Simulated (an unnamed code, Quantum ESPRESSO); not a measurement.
# Ag(111), 5 layers: capacitance across a vacuum gap, part 3 of 5

How does the Fermi level of Ag(111), 5 layers move as charge is added against a counter-electrode?

Quantum ESPRESSO 7.5; plane-wave DFT, PBE, GBRV ultrasoft pseudopotentials; geometry by the unnamed code with PAW datasets.

So far. Step 3 (Ground state: charge -0.0217 e): Gauss's law asks for a slope of 180.95 q/A = -0.542 eV/Å in the gap; the run gives -0.540. Step 4 (Ground state: charge -0.0109 e): The electrode's potential over the Fermi level goes from 2.236 to 3.361 eV, the far face's from 4.483 to 4.485 eV.

**5. Ground state**

File q2.in:

```
&control
  prefix = 'q2'
  outdir = './out'
  pseudo_dir = './pseudo'
  calculation = 'scf'
  tprnfor = .true.
/
&system
  ibrav = 0
  nat = 5
  ntyp = 1
  ecutwfc = 40
  ecutrho = 200
  occupations = 'smearing'
  smearing = 'mv'
  degauss = 0.02
  assume_isolated = 'esm'
  esm_bc = 'bc3'
  tot_charge = 0.0
/
&electrons
  conv_thr = 1e-08
  mixing_beta = 0.4
  electron_maxstep = 120
  mixing_mode = 'local-TF'
  startingpot = 'file'
/
ATOMIC_SPECIES
  Ag  107.8682  ag_pbe_v1.4.uspp.F.UPF
CELL_PARAMETERS angstrom
  2.89206673507891 0.00000000002887 0.00000000000000
  1.44603336751446 2.50460326203269 0.00000000000000
  0.00000000000000 0.00000000000000 24.44545040390000
ATOMIC_POSITIONS crystal
  Ag  0.666666666667 0.666666666667 -0.134044839211
  Ag  0.000000000000 0.000000000000 -0.037447617211
  Ag  0.333333333333 0.333333333333 0.059149604889
  Ag  0.666666666667 0.666666666667 0.157402404970
  Ag  -0.000000000000 -0.000000000000 0.256767061565
K_POINTS automatic
  12 12 1 0 0 0
```

Started as:

```bash
$ cp -r out/q1.save out/q2.save
$ OMP_NUM_THREADS=1 mpirun -n 8 pw.x -nk 8 -in q2.in > q2.out
```

Log:

```text
[banner, memory and clock lines left out]
Program PWSCF v.7.5 starts
[...]
Message from routine setup:
[...]
number of electrons       =        95.00
     number of Kohn-Sham states=           58
     kinetic-energy cutoff     =      40.0000  Ry
     charge density cutoff     =     200.0000  Ry
[...]
number of k points=    19  Marzari-Vanderbilt smearing, width (Ry)=  0.0200
[...]
Dense  grid:    57195 G-vectors     FFT dimensions: (  25,  25, 216)
[...]
The initial density is read from file :
[...]
negative rho (up, down):  1.914E-03 0.000E+00
     Starting wfcs are   65 randomized atomic wfcs
[...]
negative rho (up, down):  1.938E-03 0.000E+00
[...]
estimated scf accuracy    <       0.44948536 Ry
[...]
negative rho (up, down):  2.521E-03 0.000E+00
[...]
estimated scf accuracy    <       0.24548779 Ry
[...]
negative rho (up, down):  1.581E-03 0.000E+00
[...]
estimated scf accuracy    <       0.02760694 Ry
[...]
negative rho (up, down):  9.160E-04 0.000E+00
[...]
estimated scf accuracy    <       0.00515370 Ry
[...]
negative rho (up, down):  8.330E-04 0.000E+00
[...]
estimated scf accuracy    <       0.00544551 Ry
[...]
negative rho (up, down):  8.555E-04 0.000E+00
[...]
estimated scf accuracy    <       0.00089751 Ry
[...]
negative rho (up, down):  8.924E-04 0.000E+00
[...]
estimated scf accuracy    <       0.00075834 Ry
[...]
negative rho (up, down):  1.086E-03 0.000E+00
[...]
estimated scf accuracy    <       0.00009317 Ry
[...]
negative rho (up, down):  1.079E-03 0.000E+00
[...]
estimated scf accuracy    <       0.00003363 Ry
[...]
negative rho (up, down):  1.602E-03 0.000E+00
[...]
estimated scf accuracy    <       0.00003908 Ry
[...]
negative rho (up, down):  1.687E-03 0.000E+00
[...]
estimated scf accuracy    <       0.00004336 Ry
[...]
negative rho (up, down):  1.828E-03 0.000E+00
[...]
estimated scf accuracy    <       0.00005331 Ry
[...]
negative rho (up, down):  1.928E-03 0.000E+00
[...]
estimated scf accuracy    <       0.00001437 Ry
[...]
negative rho (up, down):  1.929E-03 0.000E+00
[...]
estimated scf accuracy    <       0.00000083 Ry
[...]
negative rho (up, down):  1.923E-03 0.000E+00
[...]
estimated scf accuracy    <       0.00000065 Ry
[...]
negative rho (up, down):  1.946E-03 0.000E+00
[...]
estimated scf accuracy    <       0.00000054 Ry
[...]
negative rho (up, down):  1.940E-03 0.000E+00
[...]
estimated scf accuracy    <       0.00000043 Ry
[...]
negative rho (up, down):  1.939E-03 0.000E+00
[...]
estimated scf accuracy    <       0.00000078 Ry
[...]
negative rho (up, down):  1.961E-03 0.000E+00
[...]
estimated scf accuracy    <       0.00000005 Ry
[...]
negative rho (up, down):  1.970E-03 0.000E+00
[...]
the Fermi energy is    -4.5232 ev
!    total energy              =   -1478.05517644 Ry
     estimated scf accuracy    <          6.5E-09 Ry
     smearing contrib. (-TS)   =       0.00001265 Ry
     internal energy E=F+TS    =   -1478.05518909 Ry
[...]
one-electron contribution = -146263.69812768 Ry
     hartree contribution      =   73104.69429965 Ry
     xc contribution           =    -144.85562499 Ry
     ewald contribution        =   71825.80426393 Ry
     convergence has been achieved in  20 iterations
     negative rho (up, down):  1.970E-03 0.000E+00
[...]
Total force =     0.008360     Total SCF correction =     0.000893
[...]
```

This step gave:

```
Fermi energy                                                   : -4.523 eV
vacuum line at the lower end of the cell, over the Fermi level : 4.490 eV
slope of the potential above                                   : 3.42e-4 eV/Å
vacuum line at the upper end of the cell, over the Fermi level : 4.523 eV
```

The run needed 20 iterations to bring the estimated error under 1e-08 Ry.

The electrode's potential over the Fermi level goes from 3.361 to 4.523 eV, the far face's from 4.485 to 4.490 eV.

**6. Self-consistent run: charge 0.0109 e**

q3.in, as its differences from the input of step 5:

```diff
@@ -1,3 +1,3 @@
 &control
-  prefix = 'q2'
+  prefix = 'q3'
   outdir = './out'
@@ -18,3 +18,3 @@
   esm_bc = 'bc3'
-  tot_charge = 0.0
+  tot_charge = 0.0109
 /
```

Started as:

```bash
$ cp -r out/q2.save out/q3.save
$ OMP_NUM_THREADS=1 mpirun -n 8 pw.x -nk 8 -in q3.in > q3.out
```

Log:

```text
[banner, memory and clock lines left out]
Program PWSCF v.7.5 starts
[...]
Message from routine setup:
[...]
number of electrons       =        94.99
     number of Kohn-Sham states=           57
     kinetic-energy cutoff     =      40.0000  Ry
     charge density cutoff     =     200.0000  Ry
[...]
number of k points=    19  Marzari-Vanderbilt smearing, width (Ry)=  0.0200
[...]
Dense  grid:    57195 G-vectors     FFT dimensions: (  25,  25, 216)
[...]
The initial density is read from file :
[...]
negative rho (up, down):  1.970E-03 0.000E+00
     Starting wfcs are   65 randomized atomic wfcs
[...]
negative rho (up, down):  1.967E-03 0.000E+00
[...]
estimated scf accuracy    <       0.44071283 Ry
[...]
negative rho (up, down):  2.592E-03 0.000E+00
[...]
estimated scf accuracy    <       0.24407575 Ry
[...]
negative rho (up, down):  1.631E-03 0.000E+00
[...]
estimated scf accuracy    <       0.02687615 Ry
[...]
negative rho (up, down):  9.791E-04 0.000E+00
[...]
estimated scf accuracy    <       0.00506342 Ry
[...]
negative rho (up, down):  8.824E-04 0.000E+00
[...]
estimated scf accuracy    <       0.00527537 Ry
[...]
negative rho (up, down):  9.115E-04 0.000E+00
[...]
estimated scf accuracy    <       0.00084868 Ry
[...]
negative rho (up, down):  9.352E-04 0.000E+00
[...]
estimated scf accuracy    <       0.00071393 Ry
[...]
negative rho (up, down):  1.131E-03 0.000E+00
[...]
estimated scf accuracy    <       0.00012666 Ry
[...]
negative rho (up, down):  1.132E-03 0.000E+00
[...]
estimated scf accuracy    <       0.00003184 Ry
[...]
negative rho (up, down):  1.122E-03 0.000E+00
[...]
estimated scf accuracy    <       0.00003145 Ry
[...]
negative rho (up, down):  1.163E-03 0.000E+00
[...]
estimated scf accuracy    <       0.00006273 Ry
[...]
negative rho (up, down):  1.476E-03 0.000E+00
[...]
estimated scf accuracy    <       0.00007776 Ry
[...]
negative rho (up, down):  1.683E-03 0.000E+00
[...]
estimated scf accuracy    <       0.00035127 Ry
[...]
negative rho (up, down):  1.685E-03 0.000E+00
[...]
estimated scf accuracy    <       0.00017275 Ry
[...]
negative rho (up, down):  1.694E-03 0.000E+00
[...]
estimated scf accuracy    <       0.00008875 Ry
[...]
negative rho (up, down):  1.908E-03 0.000E+00
[...]
estimated scf accuracy    <       0.00008242 Ry
[...]
negative rho (up, down):  1.929E-03 0.000E+00
[...]
estimated scf accuracy    <       0.00000431 Ry
[...]
negative rho (up, down):  1.976E-03 0.000E+00
[...]
estimated scf accuracy    <       0.00000112 Ry
[...]
negative rho (up, down):  2.018E-03 0.000E+00
[...]
estimated scf accuracy    <       0.00000355 Ry
[...]
negative rho (up, down):  2.009E-03 0.000E+00
[...]
estimated scf accuracy    <       0.00000018 Ry
[...]
negative rho (up, down):  2.009E-03 0.000E+00
[...]
estimated scf accuracy    <       0.00000026 Ry
[...]
negative rho (up, down):  2.018E-03 0.000E+00
[...]
estimated scf accuracy    <       0.00000011 Ry
[...]
negative rho (up, down):  2.014E-03 0.000E+00
[...]
estimated scf accuracy    <       0.00000004 Ry
[...]
negative rho (up, down):  2.011E-03 0.000E+00
[...]
estimated scf accuracy    <       0.00000003 Ry
[...]
negative rho (up, down):  2.011E-03 0.000E+00
[...]
estimated scf accuracy    <       0.00000002 Ry
[...]
negative rho (up, down):  2.016E-03 0.000E+00
[...]
the Fermi energy is    -5.7050 ev
!    total energy              =   -1478.05096190 Ry
     estimated scf accuracy    <          6.0E-09 Ry
     smearing contrib. (-TS)   =       0.00004257 Ry
     internal energy E=F+TS    =   -1478.05100447 Ry
[...]
one-electron contribution = -146255.44232601 Ry
     hartree contribution      =   73096.43881988 Ry
     xc contribution           =    -144.85176227 Ry
     ewald contribution        =   71825.80426393 Ry
     convergence has been achieved in  26 iterations
     negative rho (up, down):  2.016E-03 0.000E+00
[...]
Total force =     0.008444     Total SCF correction =     0.000997
[...]
```

Numbers from this step:

* Fermi energy: -5.705 eV
* vacuum line at the lower end of the cell, over the Fermi level: 4.491 eV
* slope of the potential above: 0.2719 eV/Å
* vacuum line at the upper end of the cell, over the Fermi level: 5.705 eV

The electrode's potential over the Fermi level goes from 4.523 to 5.705 eV, the far face's from 4.490 to 4.491 eV.

**7. SCF with pw.x: charge 0.0217 e**

q4.in, as its differences from the input of step 6:

```diff
@@ -1,3 +1,3 @@
 &control
-  prefix = 'q3'
+  prefix = 'q4'
   outdir = './out'
@@ -18,3 +18,3 @@
   esm_bc = 'bc3'
-  tot_charge = 0.0109
+  tot_charge = 0.0217
 /
```

Started as:

```bash
$ cp -r out/q3.save out/q4.save
$ OMP_NUM_THREADS=1 mpirun -n 8 pw.x -nk 8 -in q4.in > q4.out
```

Log:

```text
[banner, memory and clock lines left out]
Program PWSCF v.7.5 starts
[...]
Message from routine setup:
[...]
number of electrons       =        94.98
     number of Kohn-Sham states=           57
     kinetic-energy cutoff     =      40.0000  Ry
     charge density cutoff     =     200.0000  Ry
[...]
number of k points=    19  Marzari-Vanderbilt smearing, width (Ry)=  0.0200
[...]
Dense  grid:    57195 G-vectors     FFT dimensions: (  25,  25, 216)
[...]
The initial density is read from file :
[...]
negative rho (up, down):  2.015E-03 0.000E+00
     Starting wfcs are   65 randomized atomic wfcs
[...]
negative rho (up, down):  1.988E-03 0.000E+00
[...]
estimated scf accuracy    <       0.42803276 Ry
[...]
negative rho (up, down):  2.615E-03 0.000E+00
[...]
estimated scf accuracy    <       0.23891213 Ry
[...]
negative rho (up, down):  1.662E-03 0.000E+00
[...]
estimated scf accuracy    <       0.02564407 Ry
[...]
negative rho (up, down):  1.030E-03 0.000E+00
[...]
estimated scf accuracy    <       0.00482655 Ry
[...]
negative rho (up, down):  9.283E-04 0.000E+00
[...]
estimated scf accuracy    <       0.00477967 Ry
[...]
negative rho (up, down):  9.618E-04 0.000E+00
[...]
estimated scf accuracy    <       0.00076396 Ry
[...]
negative rho (up, down):  9.784E-04 0.000E+00
[...]
estimated scf accuracy    <       0.00065755 Ry
[...]
negative rho (up, down):  1.161E-03 0.000E+00
[...]
estimated scf accuracy    <       0.00014272 Ry
[...]
negative rho (up, down):  1.162E-03 0.000E+00
[...]
estimated scf accuracy    <       0.00002712 Ry
[...]
negative rho (up, down):  1.152E-03 0.000E+00
[...]
estimated scf accuracy    <       0.00002731 Ry
[...]
negative rho (up, down):  1.151E-03 0.000E+00
[...]
estimated scf accuracy    <       0.00004362 Ry
[...]
negative rho (up, down):  1.702E-03 0.000E+00
[...]
estimated scf accuracy    <       0.00003566 Ry
[...]
negative rho (up, down):  1.617E-03 0.000E+00
[...]
estimated scf accuracy    <       0.00011961 Ry
[...]
negative rho (up, down):  1.767E-03 0.000E+00
[...]
estimated scf accuracy    <       0.00010201 Ry
[...]
negative rho (up, down):  1.904E-03 0.000E+00
[...]
estimated scf accuracy    <       0.00014691 Ry
[...]
negative rho (up, down):  1.955E-03 0.000E+00
[...]
estimated scf accuracy    <       0.00016094 Ry
[...]
negative rho (up, down):  1.938E-03 0.000E+00
[...]
estimated scf accuracy    <       0.00011138 Ry
[...]
negative rho (up, down):  1.971E-03 0.000E+00
[...]
estimated scf accuracy    <       0.00000219 Ry
[...]
negative rho (up, down):  2.002E-03 0.000E+00
[...]
estimated scf accuracy    <       0.00000491 Ry
[...]
negative rho (up, down):  2.004E-03 0.000E+00
[...]
estimated scf accuracy    <       0.00000109 Ry
[...]
negative rho (up, down):  1.990E-03 0.000E+00
[...]
estimated scf accuracy    <       0.00000094 Ry
[...]
negative rho (up, down):  2.003E-03 0.000E+00
[...]
estimated scf accuracy    <       0.00000019 Ry
[...]
negative rho (up, down):  2.046E-03 0.000E+00
[...]
estimated scf accuracy    <       0.00000005 Ry
[...]
negative rho (up, down):  2.052E-03 0.000E+00
[...]
estimated scf accuracy    <       0.00000001 Ry
[...]
negative rho (up, down):  2.054E-03 0.000E+00
[...]
the Fermi energy is    -6.8931 ev
!    total energy              =   -1478.04590268 Ry
     estimated scf accuracy    <          4.5E-09 Ry
     smearing contrib. (-TS)   =       0.00006586 Ry
     internal energy E=F+TS    =   -1478.04596855 Ry
[...]
one-electron contribution = -146247.14240952 Ry
     hartree contribution      =   73088.14000302 Ry
     xc contribution           =    -144.84782597 Ry
     ewald contribution        =   71825.80426393 Ry
     convergence has been achieved in  25 iterations
     negative rho (up, down):  2.054E-03 0.000E+00
[...]
Total force =     0.008452     Total SCF correction =     0.000644
[...]
```

This step gave:

* Fermi energy: -6.893 eV
* vacuum line at the lower end of the cell, over the Fermi level: 4.493 eV
* slope of the potential above: 0.5409 eV/Å
* vacuum line at the upper end of the cell, over the Fermi level: 6.892 eV

The electrode's potential over the Fermi level goes from 5.705 to 6.892 eV, the far face's from 4.491 to 4.493 eV.

**8. Self-consistent run: charge 0.0435 e**

q5.in, as its differences from the input of step 7:

```diff
@@ -1,3 +1,3 @@
 &control
-  prefix = 'q4'
+  prefix = 'q5'
   outdir = './out'
@@ -18,3 +18,3 @@
   esm_bc = 'bc3'
-  tot_charge = 0.0217
+  tot_charge = 0.0435
 /
```

Started as:

```bash
$ cp -r out/q4.save out/q5.save
$ OMP_NUM_THREADS=1 mpirun -n 8 pw.x -nk 8 -in q5.in > q5.out
```

Log:

```text
[banner, memory and clock lines left out]
Program PWSCF v.7.5 starts
[...]
Message from routine setup:
[...]
number of electrons       =        94.96
     number of Kohn-Sham states=           57
     kinetic-energy cutoff     =      40.0000  Ry
     charge density cutoff     =     200.0000  Ry
[...]
number of k points=    19  Marzari-Vanderbilt smearing, width (Ry)=  0.0200
[...]
Dense  grid:    57195 G-vectors     FFT dimensions: (  25,  25, 216)
[...]
The initial density is read from file :
[...]
negative rho (up, down):  2.054E-03 0.000E+00
     Starting wfcs are   65 randomized atomic wfcs
[...]
negative rho (up, down):  2.553E-03 0.000E+00
[...]
estimated scf accuracy    <       1.30283712 Ry
[...]
negative rho (up, down):  5.948E-03 0.000E+00
[...]
estimated scf accuracy    <       0.80559078 Ry
[...]
negative rho (up, down):  2.999E-03 0.000E+00
[...]
estimated scf accuracy    <       0.07822128 Ry
[...]
negative rho (up, down):  8.707E-04 0.000E+00
[...]
estimated scf accuracy    <       0.01646210 Ry
[...]
negative rho (up, down):  4.573E-04 0.000E+00
[...]
estimated scf accuracy    <       0.00617147 Ry
[...]
negative rho (up, down):  7.376E-04 0.000E+00
[...]
estimated scf accuracy    <       0.00292602 Ry
[...]
negative rho (up, down):  4.245E-04 0.000E+00
[...]
estimated scf accuracy    <       0.00172370 Ry
[...]
negative rho (up, down):  5.677E-04 0.000E+00
[...]
estimated scf accuracy    <       0.00011751 Ry
[...]
negative rho (up, down):  5.770E-04 0.000E+00
[...]
estimated scf accuracy    <       0.00047967 Ry
[...]
negative rho (up, down):  1.380E-03 0.000E+00
[...]
estimated scf accuracy    <       0.00045488 Ry
[...]
negative rho (up, down):  1.373E-03 0.000E+00
[...]
estimated scf accuracy    <       0.00008568 Ry
[...]
negative rho (up, down):  1.612E-03 0.000E+00
[...]
estimated scf accuracy    <       0.00007496 Ry
[...]
negative rho (up, down):  1.944E-03 0.000E+00
[...]
estimated scf accuracy    <       0.00005221 Ry
[...]
negative rho (up, down):  2.011E-03 0.000E+00
[...]
estimated scf accuracy    <       0.00000361 Ry
[...]
negative rho (up, down):  2.069E-03 0.000E+00
[...]
estimated scf accuracy    <       0.00000113 Ry
[...]
negative rho (up, down):  2.082E-03 0.000E+00
[...]
estimated scf accuracy    <       0.00000047 Ry
[...]
negative rho (up, down):  2.082E-03 0.000E+00
[...]
estimated scf accuracy    <       0.00000032 Ry
[...]
negative rho (up, down):  2.101E-03 0.000E+00
[...]
estimated scf accuracy    <       0.00000004 Ry
[...]
negative rho (up, down):  2.115E-03 0.000E+00
[...]
estimated scf accuracy    <       0.00000002 Ry
[...]
negative rho (up, down):  2.113E-03 0.000E+00
[...]
estimated scf accuracy    <       0.00000001 Ry
[...]
negative rho (up, down):  2.119E-03 0.000E+00
[...]
the Fermi energy is    -9.3323 ev
!    total energy              =   -1478.03286178 Ry
     estimated scf accuracy    <          1.8E-09 Ry
     smearing contrib. (-TS)   =       0.00008879 Ry
     internal energy E=F+TS    =   -1478.03295057 Ry
[...]
one-electron contribution = -146230.13058841 Ry
     hartree contribution      =   73071.13285129 Ry
     xc contribution           =    -144.83947738 Ry
     ewald contribution        =   71825.80426393 Ry
     convergence has been achieved in  21 iterations
     negative rho (up, down):  2.119E-03 0.000E+00
[...]
Total force =     0.008525     Total SCF correction =     0.000433
[...]
```

This step gave:

```
Fermi energy                                                   : -9.332 eV
vacuum line at the lower end of the cell, over the Fermi level : 4.505 eV
slope of the potential above                                   : 1.084 eV/Å
vacuum line at the upper end of the cell, over the Fermi level : 9.331 eV
```

The electrode's potential over the Fermi level goes from 6.892 to 9.331 eV, the far face's from 4.493 to 4.505 eV.

Gauss's law asks for a slope of 180.95 q/A = 1.087 eV/Å in the gap; the run gives 1.084.

Each curve counts from the Fermi level of its own run.

The potential energy (potential at -0.0217 e) oscillates, so the rows of the table below give means over windows of 2.43 Å about each position, cut where the curve ends. Its maxima inside the range that stand out by 2 % of the span (Å: eV): -2.1: 0.710, 0.2: 0.805, 2.6: 1.02, 5.1: 1.10, 8.5: 4.03. Its minima: -3.3: -22.6, -0.9: -22.8, 1.5: -22.6, 3.9: -22.8, 6.2: -22.4.

The runs together. Potential energy against z; means over each step:

```
 z (Å)  potential at -0.0217 e (eV)  potential at -0.0109 e (eV)  potential at 0 e (eV)  potential at 0.0109 e (eV)  potential at 0.0217 e (eV)  potential at 0.0435 e (eV)
-11.01                         4.48                         4.48                   4.49                        4.49                        4.49                        4.51
 -8.58                         4.48                         4.48                   4.49                        4.49                        4.49                        4.51
 -6.15                         4.37                         4.38                   4.38                        4.38                        4.38                        4.39
 -3.72                        -7.70                        -7.70                  -7.70                       -7.70                       -7.70                       -7.70
 -1.29                        -8.68                        -8.68                  -8.68                       -8.68                       -8.68                       -8.68
  1.14                        -8.53                        -8.53                  -8.53                       -8.53                       -8.53                       -8.53
  3.57                        -8.55                        -8.55                  -8.55                       -8.55                       -8.56                       -8.56
  6.00                        -8.36                        -8.36                  -8.36                       -8.36                       -8.37                       -8.36
  8.43                         3.51                         3.68                   3.87                        4.06                        4.27                        4.72
 10.86                         2.97                         3.73                   4.52                        5.33                        6.16                        7.86
```

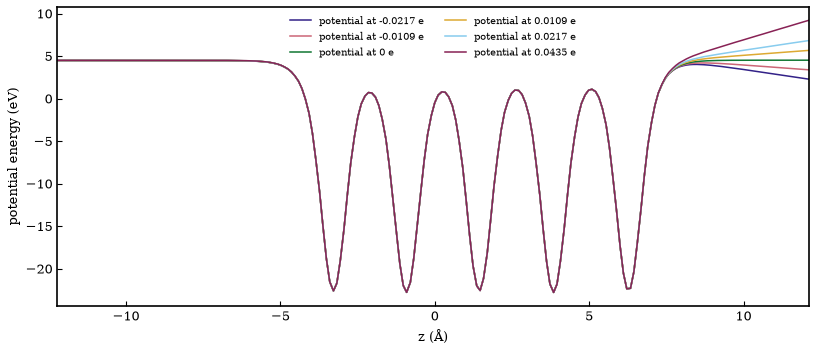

Potential energy against z.

(Part 3 of 5 ends here.)

[Logs are printed without paths, hosts, clocks, repeated set-up lines and the standing remarks that a program may print on its own settings, such as how far it seeks lower states.]

[Hosts, paths, dates, database ids (printed as entryN), source tags and the programs' standing remarks are cut or masked in the printed files.]

[Maps of the electrostatic potential energy from the unnamed code leave out the sawtooth potential of an applied field or a dipole correction, so their vacuum need not be flat; planar profiles and work functions include it.]
